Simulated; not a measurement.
# SiH4S2: one change and its effect

System: SiH4S2, SMILES S[SiH2]S.
Method of run A: RKS PBE0-D4/def2-TZVPP.

The geometry comes from this level: PBE0-D4/def2-TZVP. Text and figures count atoms from 1; the logs count them from 0 in places.

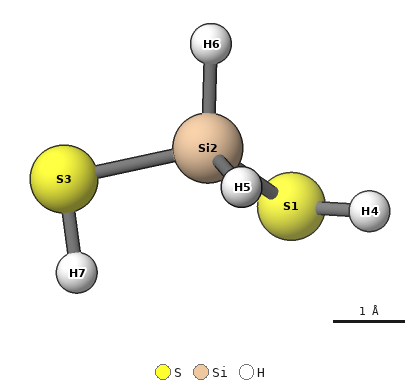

Fig. 1: The input geometry (ball-and-stick view, seen at a tilt; atoms are numbered from 1 in the order of the input). Bond lengths as drawn: H–S 1.34 Å, H–Si 1.48 Å and S–Si 2.13 to 2.14 Å.

### Input file, run A
```yaml
crystal:
  periodic: [false, false, false]
  atoms:
    - {symbol: S, position_ang: [-1.440883, -0.940065, -0.544925]}
    - {symbol: Si, position_ang: [0.000305, 0.422915, 0.249023]}
    - {symbol: S, position_ang: [1.560783, -0.688707, 1.171448]}
    - {symbol: H, position_ang: [-1.898587, -0.065625, -1.458219]}
    - {symbol: H, position_ang: [0.481349, 1.287367, -0.856997]}
    - {symbol: H, position_ang: [-0.535522, 1.264573, 1.345443]}
    - {symbol: H, position_ang: [1.893755, -1.348458, 0.048428]}
basis:
  gaussian: {orbitals: def2-TZVPP}
hamiltonian: {xc: pbe0, dispersion: d4}
output: {orbitals: {seedname: orbitals}}
```

Hardware: 2 CPU threads, shared host.

### Output (run A)
```
Functional definition: PBE0
  parameter a = 0.25
  parameter kappa = 0.804
  parameter beta = 0.06672455060314922
  exchange = (1 - a)*pbe_x(kappa = kappa, mu = beta*pi^2/3) + a*exact_x
  correlation = pbe_c(beta = beta)
1157 factors; their error is unknown
mean field evaluation 1: about -29604.4070 eV, gradient 1.7e1 eV
mean field evaluation 2: about -29604.7749 eV, gradient 1.4e1 eV
mean field evaluation 4: about -29605.1536 eV, gradient 7.0e-1 eV
mean field evaluation 8: about -29605.1895 eV, gradient 1.3e-1 eV
mean field evaluation 16: about -29605.1895 eV, gradient 3.3e-5 eV
mean field -29605.18948833 eV, -1087.9706465781 hartree, gradient 3.3e-5 eV, S^2 0.000000; 0 other end points of the search recorded, 0 dependent functions left out
reference -29605.18951558 eV, -1087.9706475793 hartree; 25, 25 occupied and 157, 157 virtual orbitals, 1157 factors
Total energy: -29605.33728780 eV, -1087.9760781085 hartree
```

For run B the input was changed thus:
```diff
-  gaussian: {orbitals: def2-TZVPP}
+  gaussian: {orbitals: "def2-QZVPP.json"}
```

Predict how the results change.

The total energy of run B is 21.6 kcal/mol lower, which measures the change of settings and not a stability. The LUMO goes from 0.00 to −0.20 eV. The basis functions go from 182 to 330.

### Output (run B)
```
Functional definition: PBE0
  parameter a = 0.25
  parameter kappa = 0.804
  parameter beta = 0.06672455060314922
  exchange = (1 - a)*pbe_x(kappa = kappa, mu = beta*pi^2/3) + a*exact_x
  correlation = pbe_c(beta = beta)
1381 factors; their error is unknown
mean field evaluation 1: about -29605.2256 eV, gradient 1.8e1 eV
mean field evaluation 2: about -29605.6311 eV, gradient 1.5e1 eV
mean field evaluation 4: about -29606.0938 eV, gradient 8.9e-1 eV
mean field evaluation 8: about -29606.1244 eV, gradient 1.9e-1 eV
mean field evaluation 16: about -29606.1244 eV, gradient 3.2e-5 eV
mean field -29606.12440047 eV, -1088.0050039654 hartree, gradient 3.2e-5 eV, S^2 0.000000; 0 other end points of the search recorded, 0 dependent functions left out
reference -29606.12443369 eV, -1088.0050051861 hartree; 25, 25 occupied and 305, 305 virtual orbitals, 1381 factors
Total energy: -29606.27220591 eV, -1088.0104357152 hartree
```

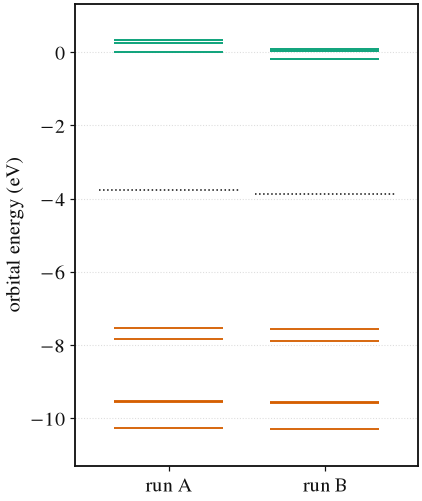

Fig. 2: The five highest filled and three lowest empty orbital energies of the two runs; the dotted lines part filled from empty levels. The HOMO–LUMO gap is 7.53 eV in run A and 7.36 eV in run B.

### The two runs side by side

| quantity | run A | run B |
| --- | --- | --- |
| outcome | converged | converged |
| total energy (hartree) | −1087.976078 | −1088.010436 |
| HOMO (eV) | −7.53 | −7.56 |
| LUMO (eV) | 0.00 | −0.20 |
| basis functions | 182 | 330 |
| wall time (shared host) | 2.8 s | 9 s |
